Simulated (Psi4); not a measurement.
# C2H5B− (SMILES [BH2-]C=C) at UPBE/cc-pVDZ

Wanted: energy and gradient of C2H5B−. 

The calculation is run with Psi4 1.11.

### 1 The system as given

The species is C2H5B− (8 atoms), typed as a doublet with charge -1. SMILES: `[BH2-]C=C`. Geometry: a GFN2-xTB relaxation, a rough one for these elements and not checked as a minimum.

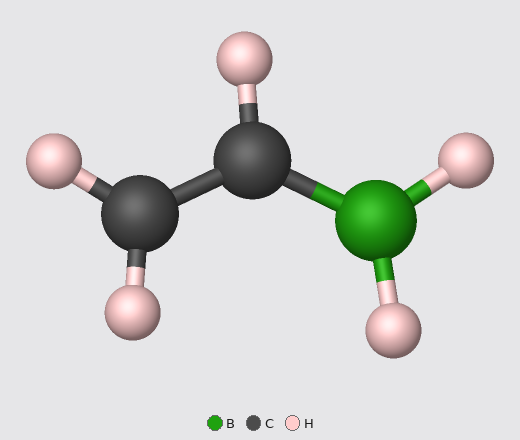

The structure, seen from a chosen angle (boron green, carbon dark grey, hydrogen pink).

### 2 Energy and forces at UPBE/cc-pVDZ

job.inp

```
memory 1600 mb

molecule {
  -1 2
  B
  C 1 1.487853
  C 2 1.391782 1 128.93945
  H 1 1.206748 2 122.98677 3 -0.02007
  H 1 1.212645 4 115.9743 2 -179.95352
  H 2 1.102454 3 112.72067 1 -179.91908
  H 3 1.088189 2 123.14615 6 0.39232
  H 3 1.082827 7 115.35355 2 -179.52995
  symmetry c1
}

set globals {
  basis                cc-pVDZ
  reference            uks
  puream               true
  e_convergence        1e-09
  d_convergence        1e-08
  scf_type             pk
  dft_radial_points    99
  dft_spherical_points 590
  maxiter              200
}

E, wfn = gradient('pbe', return_wfn=True)
oeprop(wfn, 'WIBERG_LOWDIN_INDICES', 'MAYER_INDICES', 'MULLIKEN_CHARGES')
```

Command:

```
psi4 -n 1 job.inp job.out
```

job.out:

```text
Psi4 1.11 release

gradient() will perform analytic gradient computation.

   => Loading Basis Set <=

    Name: CC-PVDZ
    Role: ORBITAL
    Keyword: BASIS

         ---------------------------------------------------------
                                   SCF
                              UKS Reference
                        1 Threads,   1525 MiB Core
         ---------------------------------------------------------

  ==> Geometry <==

    Molecular point group: c1
    Full point group: C1

    Geometry (in Angstrom), charge = -1, multiplicity = 2:

       Center              X                  Y                   Z               Mass
    ------------   -----------------  -----------------  -----------------  -----------------
         B            0.000186706903     0.376674756520    -1.309108427358    11.009305360000
         C            0.000186706903     0.376674756520     0.178744572642    12.000000000000
         C            0.000186706903    -0.705868023696     1.053477825997    12.000000000000
[... 4 lines of this table left out ...]
         H           -0.002823135518    -1.726191115364     0.690922945478     1.007825032230

  Running in c1 symmetry.

  Rotational constants: A =      1.80714  B =      0.31602  C =      0.26898 [cm^-1]
  Rotational constants: A =  54176.55749  B =   9473.97088  C =   8063.83965 [MHz]
  Nuclear repulsion =   57.311991323516210

  Charge       = -1
  Multiplicity = 2
  Electrons    = 23
  Nalpha       = 12
  Nbeta        = 11

  ==> Algorithm <==

  SCF Algorithm Type is PK.
  DIIS enabled.
  MOM disabled.
  Fractional occupation disabled.
  Guess Type is SAD.
  Energy threshold   = 1.00e-09
  Density threshold  = 1.00e-08
  Integral threshold = 1.00e-12

  ==> Primary Basis <==

  Basis Set: CC-PVDZ
    Blend: CC-PVDZ
    Number of shells: 33
    Number of basis functions: 67
    Number of Cartesian functions: 70
    Spherical Harmonics?: true
    Max angular momentum: 2

  ==> DFT Potential <==

   => LibXC <=

    Version 7.1.2

   => Composite Functional: PBE <=

    PBE GGA Exchange-Correlation Functional

    Deriv               =              1
    GGA                 =           TRUE
    Meta                =          FALSE

    Exchange Hybrid     =          FALSE
    MP2 Hybrid          =          FALSE

   => Exchange Functionals <=

    1.0000     XC_GGA_X_PBE

   => Correlation Functionals <=

    1.0000     XC_GGA_C_PBE

   => LibXC Density Thresholds  <==

    XC_GGA_C_PBE:  1.00E-12
    XC_GGA_X_PBE:  1.00E-15

   => Molecular Quadrature <=

    Radial Scheme          =       TREUTLER
    Pruning Scheme         =           NONE
    Nuclear Scheme         =       TREUTLER

    Blocking Scheme        =         OCTREE
    BS radius alpha        =              1
    Pruning alpha          =              1
    Radial Points          =             99
    Spherical Points       =            590
    Total Points           =         444432
    Total Blocks           =           3185
    Max Points             =            256
    Max Functions          =             67
    Weights Tolerance      =       1.00E-15

  ==> Integral Setup <==

  Using in-core PK algorithm.
   Calculation information:
      Number of atoms:                   8
      Number of AO shells:              33
      Number of primitives:             91
      Number of atomic orbitals:        70
      Number of basis functions:        67

      Integral cutoff                 1.00e-12
      Number of threads:                 1

  Performing in-core PK
  Using 5191562 doubles for integral storage.
  We computed 157169 shell quartets total.
  Whereas there are 157641 unique shell quartets.

  ==> DiskJK: Disk-Based J/K Matrices <==

    J tasked:                  Yes
    K tasked:                   No
    wK tasked:                  No
    Memory [MiB]:              327
    Schwarz Cutoff:          1E-12

  Cached 100.0% of DFT collocation blocks in 0.797 [GiB].

  Minimum eigenvalue in the overlap matrix is 3.8404246929E-03.
  Reciprocal condition number of the overlap matrix is 7.6431035442E-04.
    Using symmetric orthogonalization.

  ==> Pre-Iterations <==

  SCF Guess: Superposition of Atomic Densities via on-the-fly atomic UHF (no occupation information).

   -------------------------
    Irrep   Nso     Nmo
   -------------------------
     A         67      67
   -------------------------
    Total      67      67
   -------------------------

  ==> Iterations <==

                        Total Energy        Delta E     RMS |[F,P]|

   @UKS iter SAD:  -103.19895805845503   -1.03199e+02   0.00000e+00
   @UKS iter   1:  -103.31015261915483   -1.11195e-01   1.33815e-02 DIIS/ADIIS
   @UKS iter   2:  -102.21646448781472    1.09369e+00   2.27315e-02 DIIS/ADIIS
   @UKS iter   3:  -103.84133820322602   -1.62487e+00   2.29654e-03 DIIS/ADIIS
   @UKS iter   4:  -103.83928304094174    2.05516e-03   2.59914e-03 DIIS/ADIIS
   @UKS iter   5:  -103.86053015992746   -2.12471e-02   6.34002e-04 DIIS/ADIIS
   @UKS iter   6:  -103.86137216410754   -8.42004e-04   2.76256e-04 DIIS/ADIIS
   @UKS iter   7:  -103.86160119097535   -2.29027e-04   4.68183e-05 DIIS
   @UKS iter   8:  -103.86160902623369   -7.83526e-06   1.05316e-05 DIIS
   @UKS iter   9:  -103.86160953094388   -5.04710e-07   3.71381e-06 DIIS
   @UKS iter  10:  -103.86160958334955   -5.24057e-08   8.23794e-07 DIIS
   @UKS iter  11:  -103.86160958583926   -2.48971e-09   2.34033e-07 DIIS
   @UKS iter  12:  -103.86160958605754   -2.18279e-10   4.61400e-08 DIIS
   @UKS iter  13:  -103.86160958606776   -1.02176e-11   1.33682e-08 DIIS
   @UKS iter  14:  -103.86160958606852   -7.67386e-13   2.67864e-09 DIIS
  Energy and wave function converged.
[... 8 lines left out ...]
   @Spin Contamination Metric:   8.111322417E-03
   @S^2 Expected:                7.500000000E-01
   @S^2 Observed:                7.581113224E-01
   @S   Expected:                5.000000000E-01
   @S   Observed:                5.000000000E-01
[... 35 lines left out ...]
    Final Occupation by Irrep:
[... 6 lines left out ...]
  @UKS Final Energy:  -103.86160958606852
[... 3 lines left out ...]
    Nuclear Repulsion Energy =             57.3119913235162102
    One-Electron Energy =                -256.6497176807894220
    Two-Electron Energy =                 112.2693636399555714
    DFT Exchange-Correlation Energy =     -16.7932468687509022
    Empirical Dispersion Energy =           0.0000000000000000
    VV10 Nonlocal Energy =                  0.0000000000000000
    Total Energy =                       -103.8616095860685249
[... 23 lines left out ...]
 Dipole X            :          0.0045030           -0.0062582           -0.0017552
 Dipole Y            :          0.3257382           -0.5421010           -0.2163628
 Dipole Z            :          0.3113565            0.9002731            1.2116296
[... 91 lines left out ...]
    Weights Tolerance      =       1.00E-15
[... 9 lines left out ...]

	total time  =          3 seconds =       0.05 minutes

Properties will be evaluated at   0.000000,   0.000000,   0.000000 [a0]
OEProp: No title given, name of density matrix used for the following properties is 'SCF alpha density'
  Mulliken Charges: (a.u.)
   Center  Symbol    Alpha    Beta     Spin     Total
       1     B     3.01472  2.36685  0.64788 -0.38157
       2     C     2.92155  2.96979 -0.04824  0.10865
       3     C     3.33295  2.81409  0.51886 -0.14704
[... 4 lines of this table left out ...]
       8     H     0.52145  0.54304 -0.02159 -0.06450

   Total alpha = 12.00000, Total beta = 11.00000, Total charge = -1.00000

  Mayer Bond Indices:

  Total Bond Index:
  Irrep: 1 Size: 8 x 8

                 1                   2                   3                   4                   5

    1     0.00000000000000     1.54424976520069     0.17534036847247     0.92679837336465     0.92987095374242
    2     1.54424976520069     0.00000000000000     1.66046443944676     0.00532713022230    -0.00575800891803
    3     0.17534036847247     1.66046443944676     0.00000000000000     0.00268485369555     0.00450517401671
[... 4 lines of this table left out ...]
    8    -0.00566567992533     0.01917095942464     0.93840902669037     0.01362823474504    -0.00066038565733

                 6                   7                   8

    1     0.01545662986686     0.01492826982296    -0.00566567992533
    2     0.88377882360643     0.02555669191826     0.01917095942464
    3     0.00374387405174     0.92760283844485     0.93840902669037
[... 4 lines of this table left out ...]
    8     0.02581025062242    -0.02334183381276     0.00000000000000

  Alpha Contribution:
  Irrep: 1 Size: 8 x 8

                 1                   2                   3                   4                   5

    1     0.00000000000000     0.90220495966338     0.09024009921835     0.47122731622690     0.47389117848027
    2     0.90220495966338     0.00000000000000     0.70602329936040     0.00200333344376    -0.00333599080560
    3     0.09024009921835     0.70602329936040     0.00000000000000     0.00140417012074     0.00265839526923
[... 4 lines of this table left out ...]
    8    -0.00241244210623     0.00800607615983     0.47495042716967     0.00649214799236    -0.00033746475766

                 6                   7                   8

    1     0.00803704784689     0.00774857385996    -0.00241244210623
    2     0.44178390325756     0.01033987323705     0.00800607615983
    3     0.00100302398501     0.47171828445819     0.47495042716967
[... 4 lines of this table left out ...]
    8     0.01282715486921    -0.01090757779421     0.00000000000000

  Beta Contribution:
  Irrep: 1 Size: 8 x 8

                 1                   2                   3                   4                   5

    1     0.00000000000000     0.64204480553731     0.08510026925412     0.45557105713776     0.45597977526215
    2     0.64204480553731     0.00000000000000     0.95444114008636     0.00332379677855    -0.00242201811242
    3     0.08510026925412     0.95444114008636     0.00000000000000     0.00128068357481     0.00184677874748
[... 4 lines of this table left out ...]
    8    -0.00325323781909     0.01116488326481     0.46345859952071     0.00713608675268    -0.00032292089966

                 6                   7                   8

    1     0.00741958201996     0.00717969596301    -0.00325323781909
    2     0.44199492034888     0.01521681868120     0.01116488326481
    3     0.00274085006673     0.45588455398666     0.46345859952071
[... 4 lines of this table left out ...]
    8     0.01298309575321    -0.01243425601855     0.00000000000000

  Atomic Valences:

 #  #
 Irrep: 1
      1:    3.600978680544732
      2:    4.132789800901054
      3:    3.712750574818453
      4:    0.948363246005819
      5:    0.915392203804642
      6:    0.938111321999464
      7:    0.946679132059603
      8:    0.967350572087059

  Wiberg Bond Indices using Orthogonal Lowdin Orbitals:

  Total Bond Index:
  Irrep: 1 Size: 8 x 8

                 1                   2                   3                   4                   5

    1     0.00000000000000     1.55399297164685     0.29211551957578     0.96883568124565     0.97001827229107
    2     1.55399297164685     0.00000000000000     1.68078348663735     0.05284964109801     0.05871971046147
    3     0.29211551957578     1.68078348663735     0.00000000000000     0.00784453960095     0.01154621690428
[... 4 lines of this table left out ...]
    8     0.01761010165450     0.07159364995583     0.98986668507318     0.00346427615817     0.00092975243192

                 6                   7                   8

    1     0.09447456483957     0.02218220884351     0.01761010165450
    2     0.91239878107589     0.07491842927395     0.07159364995583
    3     0.07672295662791     0.99663839522231     0.98986668507318
[... 4 lines of this table left out ...]
    8     0.01881815779024     0.03874506429626     0.00000000000000

  Alpha Contribution:
  Irrep: 1 Size: 8 x 8

                 1                   2                   3                   4                   5

    1     0.00000000000000     0.89724790367784     0.15072311190293     0.49070201493362     0.49138612813102
    2     0.89724790367784     0.00000000000000     0.75719379843329     0.02832562710568     0.03131820060451
    3     0.15072311190293     0.75719379843329     0.00000000000000     0.00475690142584     0.00691479525273
[... 4 lines of this table left out ...]
    8     0.01002155298468     0.03393443832601     0.50771848563256     0.00174728766818     0.00051254066004

                 6                   7                   8

    1     0.04986873587062     0.01285108219178     0.01002155298468
    2     0.45552040309625     0.03549892598415     0.03393443832601
    3     0.03579162951011     0.51194625467277     0.50771848563256
[... 4 lines of this table left out ...]
    8     0.00934327255886     0.01981603030990     0.00000000000000

  Beta Contribution:
  Irrep: 1 Size: 8 x 8

                 1                   2                   3                   4                   5

    1     0.00000000000000     0.65674506796901     0.14139240767285     0.47813366631203     0.47863214416004
    2     0.65674506796901     0.00000000000000     0.92358968820407     0.02452401399233     0.02740150985696
    3     0.14139240767285     0.92358968820407     0.00000000000000     0.00308763817511     0.00463142165156
[... 4 lines of this table left out ...]
    8     0.00758854866982     0.03765921162982     0.48214819944062     0.00171698848999     0.00041721177188

                 6                   7                   8

    1     0.04460582896895     0.00933112665173     0.00758854866982
    2     0.45687837797964     0.03941950328980     0.03765921162982
    3     0.04093132711780     0.48469214054954     0.48214819944062
[... 4 lines of this table left out ...]
    8     0.00947488523138     0.01892903398636     0.00000000000000

  Atomic Valences:

 #  #
 Irrep: 1
      1:    3.919229320096922
      2:    4.405256670149353
      3:    4.055517799641763
      4:    1.078443376286738
      5:    1.076727978931242
      6:    1.126290596447652
      7:    1.140539815410919
      8:    1.141027687360104

    Psi4 run time: 0:00:18.31
```

It took 20 s on 1 thread of Intel Xeon 6975P-C (Granite Rapids), shared host; peak memory 1.1 GiB.

### 3 Outcome

At UPBE/cc-pVDZ:

```
                          quantity          value
                      total energy  -103.86161 Eh
HOMO energy (highest over α and β)        2.85 eV
 LUMO energy (lowest over α and β)        4.03 eV
                              ⟨S²⟩          0.758
          largest force on an atom     0.824 eV/Å
```

The HOMO of this anion lies above zero, so its frontier levels hang on the basis. The largest force is 0.82 eV/Å: the shape isn't a stationary point for this species at this level. Mulliken charges run from -0.38 on B1 to +0.11 on C2. The HOMO lies at positive energy, 2.85 eV, as semi-local functionals often give for anions: either the electron is unbound or self-interaction and a compact basis push the level up; values depend on the basis.
